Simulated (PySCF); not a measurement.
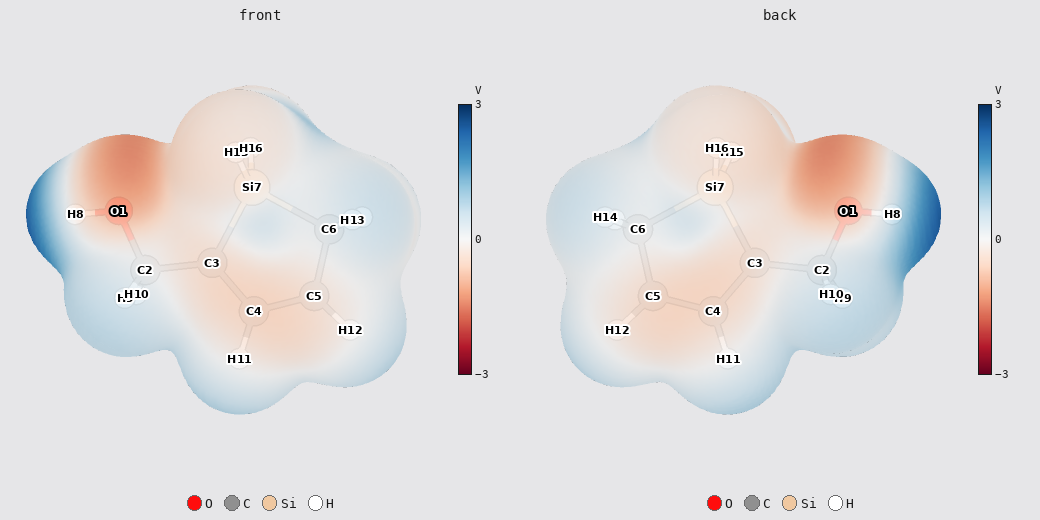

The picture shows: C$_{5}$H$_{9}$OSi (SMILES OC[C]1C=CC[SiH2]1) (doublet). The molecular electrostatic potential painted on the density surface at 0.002 e/bohr³, seen from the front and from behind; red is negative and blue positive.

Geometry: GFN2-xTB.

The calculation used PySCF 2.14.0, density-fitted response routines, UKS B3LYP, pcH-1 on C H O Si, non-relativistic, mean-field spin-orbit, GIAO.

```json
{"atom": "O", "x (Å)": "-2.5946", "y (Å)": "0.5861", "z (Å)": "0.3015"}
{"atom": "C", "x (Å)": "-1.9232", "y (Å)": "-0.4807", "z (Å)": "-0.3336"}
{"atom": "C", "x (Å)": "-0.4666", "y (Å)": "-0.2679", "z (Å)": "-0.1674"}
{"atom": "C", "x (Å)": "0.5196", "y (Å)": "-1.1227", "z (Å)": "-0.6532"}
{"atom": "C", "x (Å)": "1.8160", "y (Å)": "-0.7617", "z (Å)": "-0.4127"}
{"atom": "C", "x (Å)": "2.0406", "y (Å)": "0.5059", "z (Å)": "0.3367"}
{"atom": "Si", "x (Å)": "0.2860", "y (Å)": "1.1874", "z (Å)": "0.7194"}
{"atom": "H", "x (Å)": "-3.5459", "y (Å)": "0.4689", "z (Å)": "0.2115"}
{"atom": "H", "x (Å)": "-2.2275", "y (Å)": "-1.4463", "z (Å)": "0.1088"}
{"atom": "H", "x (Å)": "-2.1874", "y (Å)": "-0.5189", "z (Å)": "-1.4060"}
{"atom": "H", "x (Å)": "0.2732", "y (Å)": "-2.0274", "z (Å)": "-1.1939"}
{"atom": "H", "x (Å)": "2.6555", "y (Å)": "-1.3541", "z (Å)": "-0.7437"}
{"atom": "H", "x (Å)": "2.6347", "y (Å)": "0.3071", "z (Å)": "1.2305"}
{"atom": "H", "x (Å)": "2.6423", "y (Å)": "1.1888", "z (Å)": "-0.2662"}
{"atom": "H", "x (Å)": "0.0173", "y (Å)": "1.2502", "z (Å)": "2.1595"}
{"atom": "H", "x (Å)": "0.0525", "y (Å)": "2.4943", "z (Å)": "0.0974"}
```

**Where is the surface potential most negative and most positive?**

The most negative region (about −1.4 V) lies over O1, the most positive (about +2.4 V) over H8. O1 is a likely acceptor of a hydrogen bond.

Run time: the PySCF run behind this (16 atoms in its input) took 74 s of wall time on one thread of Arm Neoverse V2, with a peak memory of 1 GiB. The host was shared with other jobs.
